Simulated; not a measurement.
**TiSi₁₆: nudged elastic band (part 1 of 2)**

System: TiSi₁₆ (defect cell, 17 atoms in the cell).
Method: DFT PBE, scalar-relativistic, plane waves, PAW, PAW set soft_1, no spin polarisation.

The run did not end well. It belongs to a series of runs on one base structure; here: band between the two ends. Figures and captions count atoms from 1; the log counts them from 0 in places.

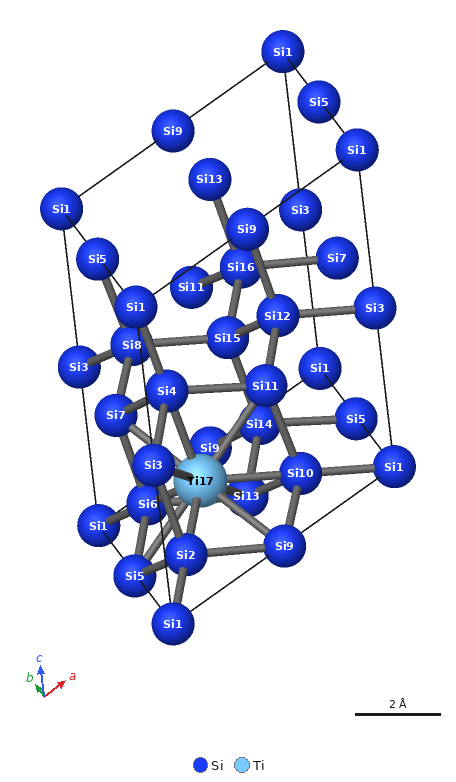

**Figure 1.** The input geometry (ball-and-stick view of the cell of the calculation, seen slightly off an axis; atoms are numbered from 1 in the order of the input). An atom can appear more than once, as a periodic image.

The input:
```yaml
crystal:
  lattice:
    - [0.0, 5.43, 5.43]
    - [5.43, 0.0, 5.43]
    - [5.43, 5.43, 0.0]
  atoms:
    - { symbol: Si, position: [0.0006238, -0.00179894, 0.00042873] }
    - { symbol: Si, position: [0.12069004, 0.11987263, 0.12150095] }
    - { symbol: Si, position: [-0.00354342, -0.0041489, 0.50385414] }
    - { symbol: Si, position: [0.12090265, 0.12007948, 0.6377695] }
    - { symbol: Si, position: [-0.00356422, 0.50199713, -0.0024905] }
    - { symbol: Si, position: [0.12091921, 0.63565708, 0.12194181] }
    - { symbol: Si, position: [-0.00351653, 0.50221774, 0.50429953] }
    - { symbol: Si, position: [0.12910722, 0.62264511, 0.6243417] }
    - { symbol: Si, position: [0.50329547, -0.00429041, -0.00259818] }
    - { symbol: Si, position: [0.63775628, 0.11964891, 0.12153337] }
    - { symbol: Si, position: [0.50352108, -0.00425045, 0.50384202] }
    - { symbol: Si, position: [0.62331923, 0.12873235, 0.62420073] }
    - { symbol: Si, position: [0.50363269, 0.5018319, -0.00245001] }
    - { symbol: Si, position: [0.62337603, 0.6225332, 0.13022923] }
    - { symbol: Si, position: [0.49965836, 0.4993751, 0.50081091] }
    - { symbol: Si, position: [0.62344149, 0.62258261, 0.62436915] }
    - { symbol: Ti, position: [0.25024631, 0.24864557, 0.25058804] }
basis:
  ecutwfc: 420.0
kpoints:
  mp_grid: { grid: [2, 2, 2] }
hamiltonian:
  xc: pbe
  pseudopotentials: { kind: paw, paw: { folder: soft_1 } }
scf:
  occupations: { method: gaussian, width: 0.05 }
  lower_state_search: "off"
neb:
  images: 5
  f_tol: 0.05
  initial_path: linear
  max_iterations: 36
  optimiser: fire
  final_atoms:
    - { symbol: Si, position: [0.00168705, -0.00446237, 0.00139073] }
    - { symbol: Si, position: [0.12183534, 0.1282863, 0.12165232] }
    - { symbol: Si, position: [-0.0121493, 0.00407829, 0.50403845] }
    - { symbol: Si, position: [0.12183351, 0.12828499, 0.62823288] }
    - { symbol: Si, position: [0.00169658, 0.50144079, 0.00139988] }
    - { symbol: Si, position: [0.12532545, 0.62493918, 0.12487288] }
    - { symbol: Si, position: [0.00169549, 0.50143933, 0.4954729] }
    - { symbol: Si, position: [0.12184796, 0.62167875, 0.62824073] }
    - { symbol: Si, position: [0.50426865, 0.00404654, -0.01232572] }
    - { symbol: Si, position: [0.62855155, 0.12823994, 0.12160517] }
    - { symbol: Si, position: [0.50426673, 0.0040453, 0.50401445] }
    - { symbol: Si, position: [0.62510361, 0.1249647, 0.62496551] }
    - { symbol: Si, position: [0.49591693, 0.50138998, 0.0013498] }
    - { symbol: Si, position: [0.62856027, 0.62163255, 0.12161878] }
    - { symbol: Si, position: [0.5042823, 0.487682, 0.50402045] }
    - { symbol: Si, position: [0.62855934, 0.62163034, 0.62819561] }
    - { symbol: Ti, position: [0.37517403, -0.12504211, 0.37493564] }
  order_check: true
```

Run on 1 thread of Arm Neoverse V1, 24 GiB of memory available, shared host.

Command:
```bash
dft run input.yaml --threads 1 --pin off --max-ram 3072MiB --backend cpu --events-out ev --progress --plain --runs-dir out
```

Log:
```
Warning: neb: disabling space-group detection — the band's intermediate images generally break the endpoint symmetry, so no spatial operation reduces the k-mesh or symmetrises the density, except that a semilocal band can use its path's symmetry ahead of convergence; time reversal is kept, so that k and −k are solved as one point where they differ and the mesh holds both, and exact exchange and, on two spinor components, a DFT+U term hold to it where the run has them: on two components no moment then forms, and a state that bears one, which a typed moment (crystal.atoms[].spin; refused beside efield: under a hybrid functional) reaches, can lie lower, under hf by electronvolts; crystal.symmetry.detect: false (a key that needs symmetry detection or time reversal refuses this as the deck is read) with time_reversal: false beside it drops time reversal too
Engine: dft, aarch64-unknown-linux-gnu
Pseudopotentials: kind: paw
Pseudopotential: Si, paw, valence charge 4, recommended cutoff 420 eV (normal), [file]
Pseudopotential: Ti, paw, valence charge 12, recommended cutoff 420 eV (normal), [file]
Functional definition: PBE
  parameter kappa = 0.804
  parameter beta = 0.06672455060314922
  exchange = pbe_x(kappa = kappa, mu = beta*pi^2/3)
  correlation = pbe_c(beta = beta)
NEB image 0
Crystal: 17 atoms, lattice volume = 320.206 Å³
Basis set: ecut = 420 eV, 6231 PW (Γ), exchange–correlation on 108×108×108 points (8 copies of the dense FFT grid, shifted against one another)
Bands: 55, of which v1, the nominal top of the filled ones, is band 38 counted from 1 (37 counted from 0)
Symmetry: 1 space group operations
k-points: 8
Non-local potential: Si, projectors of the file, l = 0: 2, l = 1: 2, l = 2: 1
Non-local potential: Ti, projectors of the file, l = 0: 3, l = 1: 2, l = 2: 3, l = 3: 1
PAW form: soft (Blöchl's): semilocal exchange-correlation on the pseudo side does not see the compensation charge
PAW one-centre angular grid: Si, 110 points (default); XC on 64 Gauss nodes
PAW one-centre angular grid: Ti, 590 points (default); XC on 64 Gauss nodes
Initial density: superposition of atomic densities (chi_scale 0.1, normalization cell, long waves kept (reshape's long-wave potential 0.02 eV rms))
Initial wavefunctions: pseudopotential atomic-orbital guess
Functional: x = pbe(κ = 0.804, μ = 0.2195149727645171), c = pbe(β = 0.06672455060314922)
SCF iter   1: F=—  HF=-12676.395790 eV  |F-HF|=—  |Δ(HF+E_count)|=         —  Δρ=9.19e-2  dr2=7.15e1  ethr=3.10e-3  ⟨swp⟩=8.2  Hψ=2352  notcnv=0  defer=34
preconditioner: auto → Kerker (q_TF=auto, 2.147 Å⁻¹)  [metal: Δε(μ)=0.002 eV  Ē_g=7.554 eV  σ=0.050 eV  W_gap=0.03  n_scr=58 (ndim 8)  ℏωp=17.1 eV  f_vac=0.000  D(μ)=36.50/eV (n_scr^D=530)]
SCF iter   2: F=—  HF=-12672.227159 eV  |F-HF|=—  |Δ(HF+E_count)|=    4.17e0  Δρ=4.45e-2  dr2=1.84e1  ethr=3.10e-3  ⟨swp⟩=3.8  Hψ=827  notcnv=0  defer=67
SCF iter   3: F=—  HF=-12670.248759 eV  |F-HF|=—  |Δ(HF+E_count)|=    1.98e0  Δρ=8.07e-3  dr2=4.99e-1  ethr=3.10e-3  ⟨swp⟩=3.5  Hψ=739  notcnv=0  defer=67
SCF iter   4: F=—  HF=-12670.217281 eV  |F-HF|=—  |Δ(HF+E_count)|=   3.15e-2  Δρ=2.65e-3  dr2=4.39e-2  ethr=6.57e-4  ⟨swp⟩=2.6  Hψ=582  notcnv=0  defer=69
SCF iter   5: F=—  HF=-12670.225259 eV  |F-HF|=—  |Δ(HF+E_count)|=   7.98e-3  Δρ=5.81e-4  dr2=1.92e-3  ethr=5.77e-5  ⟨swp⟩=2.0  Hψ=574  notcnv=0  defer=69
SCF iter   6: F=—  HF=-12670.225969 eV  |F-HF|=—  |Δ(HF+E_count)|=   7.10e-4  Δρ=2.26e-4  dr2=2.18e-4  ethr=2.53e-6  ⟨swp⟩=2.1  Hψ=585  notcnv=0  defer=69
SCF iter   7: F=—  HF=-12670.225987 eV  |F-HF|=—  |Δ(HF+E_count)|=   1.81e-5  Δρ=9.61e-5  dr2=3.54e-5  ethr=2.87e-7  ⟨swp⟩=2.2  Hψ=682  notcnv=0  defer=69
SCF iter   8: F=—  HF=-12670.225915 eV  |F-HF|=—  |Δ(HF+E_count)|=   7.17e-5  Δρ=2.53e-5  dr2=3.94e-6  ethr=4.66e-8  ⟨swp⟩=2.0  Hψ=713  notcnv=0  defer=69
SCF iter   9: F=—  HF=-12670.225917 eV  |F-HF|=—  |Δ(HF+E_count)|=   1.68e-6  Δρ=5.06e-6  dr2=1.58e-7  ethr=5.19e-9  ⟨swp⟩=2.0  Hψ=639  notcnv=0  defer=69
SCF iter  10: F=-12670.225917 eV  HF=-12670.225917 eV  |F-HF|=8.37e-10  |Δ(HF+E_count)|=   8.62e-8  Δρ=1.62e-6  dr2=1.48e-8  ethr=1.32e-10  ⟨swp⟩=4.8  Hψ=1378  notcnv=0
SCF 1 converged in 10 iterations: F = -12670.225917 eV  dr2 = 1.48e-8
  greatest PAW one-centre occupation: 0.999 electrons in one spin orbital (limit 2), on the Ti atom at site 16 (counted from 0), in its partial waves of l = 0
NSCF: frozen V_eff on 8 k-points
NEB image 6
SCF iter   1: F=—  HF=-12676.396795 eV  |F-HF|=—  |Δ(HF+E_count)|=         —  Δρ=9.19e-2  dr2=7.15e1  ethr=3.10e-3  ⟨swp⟩=8.5  Hψ=2366  notcnv=0  defer=26
preconditioner: auto → Kerker (q_TF=auto, 2.147 Å⁻¹)  [metal: Δε(μ)=0.024 eV  Ē_g=7.559 eV  σ=0.050 eV  W_gap=0.26  n_scr=58 (ndim 8)  ℏωp=17.1 eV  f_vac=0.000  D(μ)=36.64/eV (n_scr^D=530)]
SCF iter   2: F=—  HF=-12672.229118 eV  |F-HF|=—  |Δ(HF+E_count)|=    4.17e0  Δρ=4.45e-2  dr2=1.84e1  ethr=3.10e-3  ⟨swp⟩=3.9  Hψ=851  notcnv=0  defer=67
SCF iter   3: F=—  HF=-12670.248916 eV  |F-HF|=—  |Δ(HF+E_count)|=    1.98e0  Δρ=8.02e-3  dr2=4.92e-1  ethr=3.10e-3  ⟨swp⟩=3.5  Hψ=738  notcnv=0  defer=67
SCF iter   4: F=—  HF=-12670.217472 eV  |F-HF|=—  |Δ(HF+E_count)|=   3.14e-2  Δρ=2.65e-3  dr2=4.41e-2  ethr=6.48e-4  ⟨swp⟩=2.8  Hψ=586  notcnv=0  defer=69
SCF iter   5: F=—  HF=-12670.225306 eV  |F-HF|=—  |Δ(HF+E_count)|=   7.83e-3  Δρ=5.44e-4  dr2=1.84e-3  ethr=5.81e-5  ⟨swp⟩=2.0  Hψ=574  notcnv=0  defer=69
SCF iter   6: F=—  HF=-12670.226000 eV  |F-HF|=—  |Δ(HF+E_count)|=   6.94e-4  Δρ=1.71e-4  dr2=1.69e-4  ethr=2.41e-6  ⟨swp⟩=2.2  Hψ=576  notcnv=0  defer=69
SCF iter   7: F=—  HF=-12670.226035 eV  |F-HF|=—  |Δ(HF+E_count)|=   3.45e-5  Δρ=6.02e-5  dr2=1.74e-5  ethr=2.23e-7  ⟨swp⟩=2.0  Hψ=593  notcnv=0  defer=69
SCF iter   8: F=—  HF=-12670.225924 eV  |F-HF|=—  |Δ(HF+E_count)|=   1.10e-4  Δρ=2.61e-5  dr2=2.51e-6  ethr=2.29e-8  ⟨swp⟩=2.0  Hψ=706  notcnv=0  defer=69
SCF iter   9: F=—  HF=-12670.225925 eV  |F-HF|=—  |Δ(HF+E_count)|=   6.76e-7  Δρ=5.18e-6  dr2=1.46e-7  ethr=3.30e-9  ⟨swp⟩=2.0  Hψ=682  notcnv=0  defer=69
SCF iter  10: F=-12670.225925 eV  HF=-12670.225925 eV  |F-HF|=6.18e-11  |Δ(HF+E_count)|=   7.88e-8  Δρ=1.21e-6  dr2=1.10e-8  ethr=1.32e-10  ⟨swp⟩=4.6  Hψ=1377  notcnv=0
SCF 2 converged in 10 iterations: F = -12670.225925 eV  dr2 = 1.10e-8
NSCF: frozen V_eff on 8 k-points
NEB end point (image 0): max|allowed force component| = 4.821e-3 eV/Å (the criterion of neb.relax_end_points is 1.000e-2)
NEB end point (image 6): max|allowed force component| = 3.323e-3 eV/Å (the criterion of neb.relax_end_points is 1.000e-2)
NEB image 1
SCF iter   1: F=—  HF=-12676.551591 eV  |F-HF|=—  |Δ(HF+E_count)|=         —  Δρ=9.91e-2  dr2=8.30e1  ethr=3.10e-3  ⟨swp⟩=7.4  Hψ=2212  notcnv=0  defer=31
preconditioner: auto → Resta (q_TF=auto, 2.147 Å⁻¹)  ε∞=6.1  [insulator: Δε(μ)=0.093 eV  Ē_g=7.562 eV  σ=0.050 eV  W_gap=0.81  n_scr=58 (ndim 8)  ℏωp=17.1 eV  f_vac=0.000  D(μ)=5.49/eV (n_scr^D=26)  ε∞_Penn≈6.1]
SCF iter   2: F=—  HF=-12670.834934 eV  |F-HF|=—  |Δ(HF+E_count)|=    5.72e0  Δρ=3.89e-2  dr2=1.22e1  ethr=3.10e-3  ⟨swp⟩=3.6  Hψ=837  notcnv=0  defer=79
SCF iter   3: F=—  HF=-12669.418269 eV  |F-HF|=—  |Δ(HF+E_count)|=    1.42e0  Δρ=6.85e-3  dr2=2.36e-1  ethr=3.10e-3  ⟨swp⟩=3.5  Hψ=770  notcnv=0  defer=83
[...]
  greatest PAW one-centre occupation: 0.998 electrons in one spin orbital (limit 2), on the Ti atom at site 16 (counted from 0), in its partial waves of l = 0
NEB image 2
preconditioner: auto → Kerker (q_TF=auto, 2.147 Å⁻¹)  [metal: Δε(μ)=0.053 eV  Ē_g=7.521 eV  σ=0.050 eV  W_gap=0.49  n_scr=58 (ndim 8)  ℏωp=17.1 eV  f_vac=0.000  D(μ)=11.38/eV (n_scr^D=88)]
NEB image 3
preconditioner: auto → Resta (q_TF=auto, 2.147 Å⁻¹)  ε∞=6.2  [insulator: Δε(μ)=0.129 eV  Ē_g=7.532 eV  σ=0.050 eV  W_gap=0.93  n_scr=58 (ndim 8)  ℏωp=17.1 eV  f_vac=0.000  D(μ)=2.18/eV (n_scr^D=8)  ε∞_Penn≈6.2]
NEB image 4
preconditioner: auto → Resta (q_TF=auto, 2.147 Å⁻¹)  ε∞=6.2  [insulator: Δε(μ)=0.059 eV  Ē_g=7.522 eV  σ=0.050 eV  W_gap=0.53  n_scr=58 (ndim 8)  ℏωp=17.1 eV  f_vac=0.000  D(μ)=11.00/eV (n_scr^D=64)  ε∞_Penn≈6.2]
preconditioner: auto → Kerker (q_TF=auto, 2.147 Å⁻¹)  [metal: Δε(μ)=0.034 eV  Ē_g=7.490 eV  σ=0.050 eV  W_gap=0.36  n_scr=58 (ndim 8)  ℏωp=17.1 eV  f_vac=0.000  D(μ)=12.58/eV (n_scr^D=112)]
NEB image 5
preconditioner: auto → Resta (q_TF=auto, 2.147 Å⁻¹)  ε∞=6.1  [insulator: Δε(μ)=0.092 eV  Ē_g=7.560 eV  σ=0.050 eV  W_gap=0.80  n_scr=58 (ndim 8)  ℏωp=17.1 eV  f_vac=0.000  D(μ)=5.92/eV (n_scr^D=26)  ε∞_Penn≈6.1]
NEB iter   1: max|band force component| = 2.089e0 eV/Å  barrier→ = 2.4968 eV  barrier← = 2.4968 eV  Δτ_max = 0.0331 Å  (67 SCF iters)
NEB image 1
Initial density: handed on by an earlier stage of this run
Initial wavefunctions: those handed on with the density
preconditioner: auto → Kerker (q_TF=auto, 2.147 Å⁻¹)  [metal: Δε(μ)=0.016 eV  Ē_g=7.552 eV  σ=0.050 eV  W_gap=0.18  n_scr=58 (ndim 8)  ℏωp=17.1 eV  f_vac=0.000  D(μ)=23.44/eV (n_scr^D=258)]
NEB image 2
preconditioner: auto → Resta (q_TF=auto, 2.147 Å⁻¹)  ε∞=6.2  [insulator: Δε(μ)=0.190 eV  Ē_g=7.515 eV  σ=0.050 eV  W_gap=0.99  n_scr=58 (ndim 8)  ℏωp=17.1 eV  f_vac=0.000  D(μ)=0.45/eV (n_scr^D=0)  ε∞_Penn≈6.2]
NEB image 3
preconditioner: auto → Resta (q_TF=auto, 2.147 Å⁻¹)  ε∞=6.2  [insulator: Δε(μ)=0.123 eV  Ē_g=7.520 eV  σ=0.050 eV  W_gap=0.92  n_scr=58 (ndim 8)  ℏωp=17.1 eV  f_vac=0.000  D(μ)=4.61/eV (n_scr^D=14)  ε∞_Penn≈6.2]
NEB image 4
preconditioner: auto → Resta (q_TF=auto, 2.147 Å⁻¹)  ε∞=6.2  [insulator: Δε(μ)=0.189 eV  Ē_g=7.515 eV  σ=0.050 eV  W_gap=0.99  n_scr=58 (ndim 8)  ℏωp=17.1 eV  f_vac=0.000  D(μ)=0.46/eV (n_scr^D=0)  ε∞_Penn≈6.2]
NEB image 5
preconditioner: auto → Kerker (q_TF=auto, 2.147 Å⁻¹)  [metal: Δε(μ)=0.016 eV  Ē_g=7.552 eV  σ=0.050 eV  W_gap=0.17  n_scr=58 (ndim 8)  ℏωp=17.1 eV  f_vac=0.000  D(μ)=23.50/eV (n_scr^D=258)]
NEB iter   2: max|band force component| = 1.368e0 eV/Å  barrier→ = 2.1841 eV  barrier← = 2.1841 eV  Δτ_max = 0.0536 Å  (33 SCF iters)
[... from here on the SCF iterations and repeated set-up lines of each step are left out, up to the last step ...]
NEB image 1
NEB image 2
NEB image 3
NEB image 4
NEB image 5
NEB iter   3: max|band force component| = 4.835e-1 eV/Å  barrier→ = 1.9354 eV  barrier← = 1.9355 eV  CI = image 3  Δτ_max = 0.0521 Å  (35 SCF iters)
NEB image 1
NEB image 2
NEB image 3
NEB image 4
NEB image 5
NEB iter   4: max|band force component| = 7.749e-1 eV/Å  barrier→ = 1.9620 eV  barrier← = 1.9621 eV  CI = image 3  Δτ_max = 0.0048 Å  (36 SCF iters)
NEB image 1
NEB image 2
NEB image 3
NEB image 4
NEB image 5
NEB iter   5: max|band force component| = 7.028e-1 eV/Å  barrier→ = 1.9436 eV  barrier← = 1.9436 eV  CI = image 3  Δτ_max = 0.0092 Å  (30 SCF iters)
NEB image 1
NEB image 2
NEB image 3
NEB image 4
NEB image 5
NEB iter   6: max|band force component| = 5.672e-1 eV/Å  barrier→ = 1.9134 eV  barrier← = 1.9134 eV  CI = image 3  Δτ_max = 0.0127 Å  (30 SCF iters)
NEB image 1
NEB image 2
NEB image 3
NEB image 4
NEB image 5
NEB iter   7: max|band force component| = 4.008e-1 eV/Å  barrier→ = 1.8819 eV  barrier← = 1.8819 eV  CI = image 3  Δτ_max = 0.0150 Å  (30 SCF iters)
NEB image 1
NEB image 2
NEB image 3
NEB image 4
NEB image 5
NEB iter   8: max|band force component| = 2.958e-1 eV/Å  barrier→ = 1.8594 eV  barrier← = 1.8594 eV  CI = image 3  Δτ_max = 0.0156 Å  (30 SCF iters)
NEB image 1
NEB image 2
NEB image 3
NEB image 4
NEB image 5
NEB iter   9: max|band force component| = 2.444e-1 eV/Å  barrier→ = 1.8510 eV  barrier← = 1.8510 eV  CI = image 3  Δτ_max = 0.0015 Å  (30 SCF iters)
NEB image 1
NEB image 2
NEB image 3
NEB image 4
NEB image 5
NEB iter  10: max|band force component| = 2.368e-1 eV/Å  barrier→ = 1.8498 eV  barrier← = 1.8498 eV  CI = image 3  Δτ_max = 0.0030 Å  (30 SCF iters)
NEB image 1
NEB image 2
NEB image 3
NEB image 4
NEB image 5
NEB iter  11: max|band force component| = 2.220e-1 eV/Å  barrier→ = 1.8477 eV  barrier← = 1.8477 eV  CI = image 3  Δτ_max = 0.0044 Å  (30 SCF iters)
NEB image 1
NEB image 2
NEB image 3
NEB image 4
NEB image 5
NEB iter  12: max|band force component| = 2.005e-1 eV/Å  barrier→ = 1.8447 eV  barrier← = 1.8447 eV  CI = image 3  Δτ_max = 0.0056 Å  (30 SCF iters)
NEB image 1
NEB image 2
NEB image 3
NEB image 4
NEB image 5
NEB iter  13: max|band force component| = 1.733e-1 eV/Å  barrier→ = 1.8412 eV  barrier← = 1.8412 eV  CI = image 3  Δτ_max = 0.0067 Å  (30 SCF iters)
NEB image 1
NEB image 2
NEB image 3
NEB image 4
NEB image 5
NEB iter  14: max|band force component| = 1.756e-1 eV/Å  barrier→ = 1.8374 eV  barrier← = 1.8374 eV  CI = image 3  Δτ_max = 0.0074 Å  (30 SCF iters)
NEB image 1
NEB image 2
NEB image 3
NEB image 4
NEB image 5
NEB iter  15: max|band force component| = 2.019e-1 eV/Å  barrier→ = 1.8331 eV  barrier← = 1.8331 eV  CI = image 3  Δτ_max = 0.0087 Å  (30 SCF iters)
NEB image 1
NEB image 2
NEB image 3
NEB image 4
NEB image 5
NEB iter  16: max|band force component| = 2.078e-1 eV/Å  barrier→ = 1.8277 eV  barrier← = 1.8277 eV  CI = image 3  Δτ_max = 0.0101 Å  (30 SCF iters)
NEB image 1
NEB image 2
NEB image 3
NEB image 4
NEB image 5
NEB iter  17: max|band force component| = 1.853e-1 eV/Å  barrier→ = 1.8208 eV  barrier← = 1.8208 eV  CI = image 3  Δτ_max = 0.0126 Å  (30 SCF iters)
NEB image 1
NEB image 2
NEB image 3
NEB image 4
NEB image 5
NEB iter  18: max|band force component| = 1.327e-1 eV/Å  barrier→ = 1.8122 eV  barrier← = 1.8122 eV  CI = image 3  Δτ_max = 0.0156 Å  (30 SCF iters)
NEB image 1
NEB image 2
NEB image 3
NEB image 4
NEB image 5
NEB iter  19: max|band force component| = 8.855e-2 eV/Å  barrier→ = 1.8021 eV  barrier← = 1.8021 eV  CI = image 3  Δτ_max = 0.0177 Å  (30 SCF iters)
NEB image 1
NEB image 2
NEB image 3
NEB image 4
NEB image 5
NEB iter  20: max|band force component| = 1.064e-1 eV/Å  barrier→ = 1.7910 eV  barrier← = 1.7910 eV  CI = image 3  Δτ_max = 0.0187 Å  (30 SCF iters)
NEB image 1
NEB image 2
NEB image 3
NEB image 4
NEB image 5
NEB iter  21: max|band force component| = 1.051e-1 eV/Å  barrier→ = 1.7790 eV  barrier← = 1.7790 eV  CI = image 3  Δτ_max = 0.0217 Å  (30 SCF iters)
NEB image 1
NEB image 2
NEB image 3
NEB image 4
NEB image 5
NEB iter  22: max|band force component| = 1.208e-1 eV/Å  barrier→ = 1.7661 eV  barrier← = 1.7661 eV  CI = image 3  Δτ_max = 0.0252 Å  (30 SCF iters)
NEB image 1
NEB image 2
NEB image 3
NEB image 4
NEB image 5
NEB iter  23: max|band force component| = 1.245e-1 eV/Å  barrier→ = 1.7535 eV  barrier← = 1.7535 eV  CI = image 3  Δτ_max = 0.0316 Å  (30 SCF iters)
NEB image 1
NEB image 2
NEB image 3
NEB image 4
NEB image 5
NEB iter  24: max|band force component| = 1.235e-1 eV/Å  barrier→ = 1.7430 eV  barrier← = 1.7430 eV  CI = image 3  Δτ_max = 0.0402 Å  (30 SCF iters)
NEB image 1
NEB image 2
NEB image 3
NEB image 4
NEB image 5
NEB iter  25: max|band force component| = 1.272e-1 eV/Å  barrier→ = 1.7343 eV  barrier← = 1.7343 eV  CI = image 3  Δτ_max = 0.0485 Å  (32 SCF iters)
NEB image 1
NEB image 2
NEB image 3
NEB image 4
NEB image 5
NEB iter  26: max|band force component| = 2.000e-1 eV/Å  barrier→ = 1.7265 eV  barrier← = 1.7265 eV  CI = image 3  Δτ_max = 0.0025 Å  (33 SCF iters)
NEB image 1
NEB image 2
NEB image 3
NEB image 4
NEB image 5
NEB iter  27: max|band force component| = 1.820e-1 eV/Å  barrier→ = 1.7262 eV  barrier← = 1.7262 eV  CI = image 3  Δτ_max = 0.0048 Å  (30 SCF iters)
NEB image 1
NEB image 2
NEB image 3
NEB image 4
NEB image 5
NEB iter  28: max|band force component| = 1.492e-1 eV/Å  barrier→ = 1.7257 eV  barrier← = 1.7257 eV  CI = image 3  Δτ_max = 0.0067 Å  (30 SCF iters)
NEB image 1
NEB image 2
NEB image 3
NEB image 4
NEB image 5
NEB iter  29: max|band force component| = 1.076e-1 eV/Å  barrier→ = 1.7251 eV  barrier← = 1.7251 eV  CI = image 3  Δτ_max = 0.0079 Å  (30 SCF iters)
```

Cost: the PBE path search behind this (17 atoms in its input) lasted 20 min of wall time on one thread of Arm Neoverse V1. The machine was shared, and the program was a development build.
